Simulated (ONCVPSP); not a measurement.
**Pseudopotential generation, with input and output: Pt**

- system: platinum (Pt, Z = 78), core [Kr] 4d10, reference valence 4f14 5s2 5p6 5d9 6s1, valence charge 32.
- method: ONCV potential, PBE, fully relativistic, made with ONCVPSP 4.0.1

## Input file
```
# ATOM AND REFERENCE CONFIGURATION
# atsym  z   nc   nv     iexc    psfile
  Pt 78.00    9    5        4      upf
#
#   n    l    f
    1    0    2.00
    2    0    2.00
    2    1    6.00
    3    0    2.00
    3    1    6.00
    3    2   10.00
    4    0    2.00
    4    1    6.00
    4    2   10.00
    4    3   14.00
    5    0    2.00
    5    1    6.00
    5    2    9.00
    6    0    1.00
#
# PSEUDOPOTENTIAL AND OPTIMIZATION
# lmax
    3
#
#   l,   rc,      ep,       ncon, nbas, qcut
    0    1.35    0.00    3    8   11.10
    1    1.85    0.00    4    9    9.00
    2    2.30    0.00    4    8    5.40
    3    0.90    0.00    4    9   19.90
#
# LOCAL POTENTIAL
# lloc, lpopt,  rc(5),   dvloc0
    3    5    0.90    0.00
#
# VANDERBILT-KLEINMAN-BYLANDER PROJECTORs
# l, nproj, debl
    0    2    1.20
    1    1    2.90
    2    2    3.00
    3    0    0.30
#
# MODEL CORE CHARGE
# icmod, fcfact, rcfact
    2    0.45    0.95
#
# LOG DERIVATIVE ANALYSIS
# epsh1, epsh2, depsh
   -5.00    5.00    0.04
#
# OUTPUT GRID
# rlmax, drl
    6.00    0.01
#
# TEST CONFIGURATIONS
# ncnf
    4
# nvcnf
#   n    l    f
    5
    4    3   14.00
    5    0    2.00
    5    1    6.00
    5    2    9.00
    6    0    0.00
#
    5
    4    3   14.00
    5    0    2.00
    5    1    6.00
    5    2    8.00
    6    0    0.00
#
    5
    4    3   14.00
    5    0    2.00
    5    1    6.00
    5    2    7.00
    6    0    0.00
#
    5
    4    3   14.00
    5    0    2.00
    5    1    6.00
    5    2    6.00
    6    0    0.00
#
```

Hardware: 1 CPU thread, shared host.

Run as:
```bash
oncvpspr.x < Pt.dat > Pt.out
```

## The program's output (extracts)
```
ONCVPSP  (Optimized Norm-Conservinng Vanderbilt PSeudopotential)
relativistic version 4.0.1

#   n    l    f        energy (Ha)
    1    0    2.00    -2.8780101D+03
    2    0    2.00    -5.0518419D+02
    2    1    6.00    -4.2056515D+02    -4.8411336D+02
    3    0    2.00    -1.1865180D+02
    3    1    6.00    -9.5241295D+01    -1.0921099D+02
    3    2   10.00    -7.6544008D+01    -7.9554304D+01
    4    0    2.00    -2.5495715D+01
    4    1    6.00    -1.8166001D+01    -2.1492751D+01
    4    2   10.00    -1.1000408D+01    -1.1618931D+01
    4    3   14.00    -2.5120846D+00    -2.6389997D+00
    5    0    2.00    -3.7329510D+00
    5    1    6.00    -1.9099570D+00    -2.4583127D+00
    5    2    9.00    -2.0757755D-01    -2.5637747D-01
    6    0    1.00    -2.0857177D-01

Reference configufation results
  iterations    27
  all-electron total energy (Ha)   -1.84467584D+04

Begin loop to  construct optimized pseudo wave functions
and semi-local pseudopoentials for all angular momenta

Calculating optimized projector #   1

 for l=   0

    Fraction of norm inside rc  0.896717
    Optimizing pswf for qcut=  11.11 a_B^-1,  ecut=  61.70 Ha
    Residual kinetic energy error=  5.69D-08 Ha
 ERROR pspot:  first pseudo wave function has node,          program will stop
 ERROR pspot: try changing psp parameters for this l
```

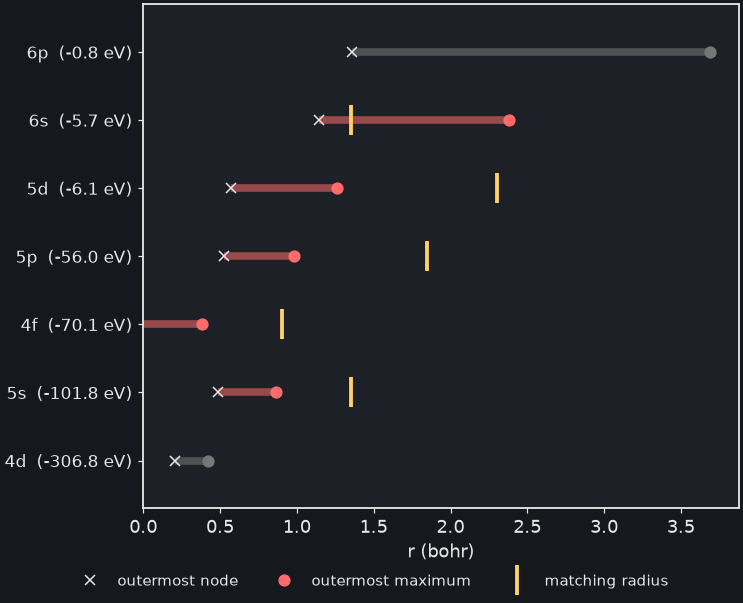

Fig. 1: Outer shells of the all-electron reference atom: each bar runs from the outermost node (or the nucleus) to the outermost maximum of u(r); the tick is the radius chosen for the pseudo-wave. Shells without a tick have no pseudo-wave of their own. Levels, nodes and maxima are from ld1.x, scalar-relativistic.

- Radii against the shells: 5s: 1.35 bohr, outside the maximum; 4f: 0.90 bohr, outside the maximum; 5p: 1.85 bohr, outside the maximum; 5d: 2.30 bohr, outside the maximum; 6s: 1.35 bohr, between node and maximum.

## Outcome

| quantity | value |
| --- | --- |
| outcome | ended with an error |

## What went wrong

The generator stopped with the message “ERROR pspot: first pseudo wave function has node, program will stop”. In words: the optimised pseudo-wave of the first projector has a node, so the radial equation cannot be inverted for a potential. It was at work on the s channel when it stopped.

The ONCVPSP run behind this lasted 0.26 s of wall time on one thread (processor not recorded).
